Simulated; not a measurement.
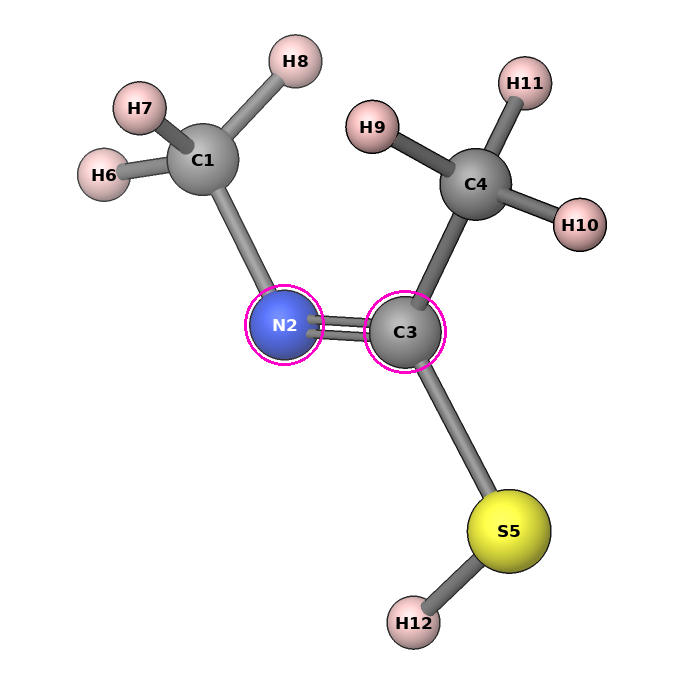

Atoms fade into the background with distance from the viewer. Circles mark the stereogenic atoms. The geometry was computed by an optimisation with PBE0-D4/def2-TZVP. No frequency run is at hand to confirm it as a minimum.

**Assign CIP descriptors.**

N2=C3: E.

The PBE0-D4/def2-TZVP relaxation behind this (12 atoms in its input) took 31 s (wall time) on 4 threads of Arm Neoverse V1. The host was shared with other jobs. The program was a development build.
